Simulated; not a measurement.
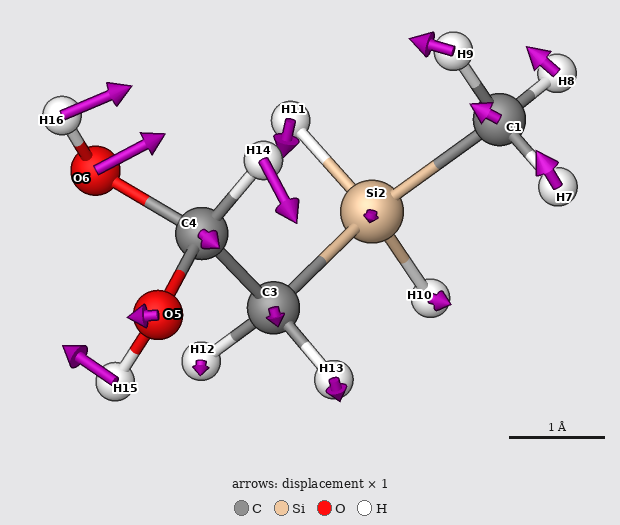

A relaxation of C₃H₁₀O₂Si. The starting structure is drawn; purple arrows show the displacements, at their true length. The two geometries are superimposed by the best rigid fit.

Style: ball-and-stick. Shown at a tilt.

The run prepares the start of a later molecular dynamics calculation, from a guessed geometry.

Method: RKS PBE-D4/STO-3G. (no spin polarisation; force threshold 0.02 eV/Å; at most 40 steps)

What happened in the run?

Answer. After 14 geometry steps the energy has fallen by 1.233 eV. Largest force component: 5.9 eV/Å at the start, 0.019 eV/Å at the end. The largest move after the best rigid fit is that of O6, 0.84 Å. Largest moves by element: O 0.84 Å, H 0.83 Å, C 0.36 Å, Si 0.14 Å. Among the contacts that change: C3–C4 1.458 → 1.572 Å, C4–O6 1.383 → 1.481 Å, O5–H15 0.960 → 1.039 Å, C1–H8 1.036 → 1.103 Å. Among the angles between lasting bonds that change: C3–C4–O6 116.6° → 105.3°, C4–O6–H16 109.1° → 100.7°, O5–C4–O6 106.2° → 112.2°. Among other motions, groups turn about C3–C4 by about 30°.

Limits of the set-up: STO-3G is a minimal basis, so the numbers are rough.

Timing: the PBE-D4/STO-3G relaxation behind this (16 atoms in its input) took 52 s on one thread of Intel Xeon Platinum 8259CL (Skylake/Cascade Lake), with a peak memory of 0.13 GiB. The command was `dft run input.yaml --threads 1 --pin off --max-ram 2048MiB --backend cpu --events-out ev --progress --plain --runs-dir out`. The host was shared, and the program was a development build.
